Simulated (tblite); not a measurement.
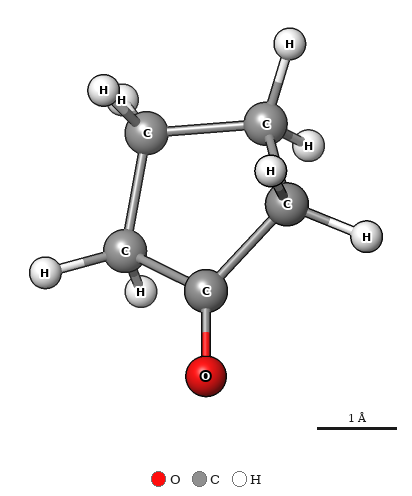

Fig. 1: The structure (ball-and-stick view, seen at an oblique angle). Bond lengths as drawn: C–C 1.52 to 1.53 Å, C–H 1.09 to 1.10 Å and C–O 1.20 Å.

**Energy and gradient calculation, with input and output: C₅H₈O**

System: C₅H₈O, SMILES O=C1CCCC1.
Method: GFN2-xTB, R-SCC (tblite 0.8.0).

The geometry comes from this level: PBE0-D4/def2-TZVP.

Output
```
Potential energy: -49497.755700 kJ/mol
Dipole: 3.2840 D
O1 -0.3593
C2 +0.2428
C3 -0.0890
C4 -0.0600
C5 -0.0600
C6 -0.0890
H7 +0.0670
H8 +0.0622
H9 +0.0390
H10 +0.0390
H11 +0.0390
H12 +0.0390
H13 +0.0670
H14 +0.0622
Forces (eV/angstrom):
O    -0.000492   -0.013661    0.003561
C    -0.000283    0.109586   -0.026406
C    -0.205113   -0.152645    0.072057
C     0.158195    0.071117   -0.153539
C    -0.160630    0.126620    0.107504
C     0.205831   -0.162726    0.001955
H     0.048456    0.012403   -0.088226
H    -0.010194    0.094858   -0.090577
H    -0.078219   -0.085877    0.017669
H    -0.065230   -0.040607    0.031347
H     0.066702   -0.049300   -0.011303
H     0.080565   -0.082864    0.021276
H    -0.047511    0.048685    0.075030
H     0.007921    0.124410    0.039652
```

This output came from the following input.

The input (job.py)
```python
import json
import numpy as np
from ase import Atom, Atoms
from tblite.ase import TBLite
from ase.units import kJ, mol as mol_
from ase.units import Debye

atoms = Atoms([
    Atom("O", (0.035290, -2.486020, 0.566030)),
    Atom("C", (0.018160, -1.315220, 0.299840)),
    Atom("C", (0.667910, -0.207710, 1.112590)),
    Atom("C", (0.622510, 1.018570, 0.209030)),
    Atom("C", (-0.646090, 0.811200, -0.626830)),
    Atom("C", (-0.656740, -0.686570, -0.907970)),
    Atom("H", (0.045500, -0.063810, 2.004240)),
    Atom("H", (1.657730, -0.507290, 1.458520)),
    Atom("H", (0.617400, 1.960900, 0.758410)),
    Atom("H", (1.498250, 1.029490, -0.447790)),
    Atom("H", (-1.525400, 1.085160, -0.035010)),
    Atom("H", (-0.660970, 1.421140, -1.531040)),
    Atom("H", (-0.035930, -0.929230, -1.779020)),
    Atom("H", (-1.637620, -1.130610, -1.080990)),
])
start = atoms.get_positions()

atoms.calc = TBLite(
    method="GFN2-xTB",
    charge=0,
    multiplicity=1,
    accuracy=0.1,
    verbosity=0,
)
print(f"Potential energy: {atoms.get_potential_energy() / (kJ / mol_):.6f} kJ/mol")
print(f"Dipole: {np.linalg.norm(atoms.get_dipole_moment()) / Debye:.4f} D")
for a, q in zip(atoms, atoms.get_charges()):
    print(f"{a.symbol}{a.index + 1} {q:+.4f}")
print("Forces (eV/angstrom):")
for a, F in zip(atoms, atoms.get_forces()):
    print(f"{a.symbol:<2} {F[0]:11.6f} {F[1]:11.6f} {F[2]:11.6f}")
json.dump(dict(energy=atoms.get_potential_energy(), forces=atoms.get_forces().tolist(), dipole=atoms.get_dipole_moment().tolist(), charges=atoms.get_charges().tolist(),
               symbols=atoms.get_chemical_symbols(), start=start.tolist(), final=atoms.positions.tolist()), open("results.json", "w"))
```

Command:
```bash
python job.py
```

Results in brief

| quantity | value |
| --- | --- |
| outcome | converged |
| total energy | −18.852699 hartree |
| largest force | 0.266 eV/Å |
| dipole moment | 3.28 D |
| hardware | 1 thread of Arm Neoverse V1, 24 GiB of memory available, shared host |
| peak memory | 0.072 GiB |

Timing: the tblite run behind this (14 atoms in its input) took 0.18 s on one thread of Arm Neoverse V1. The machine was shared, so the time is rough.
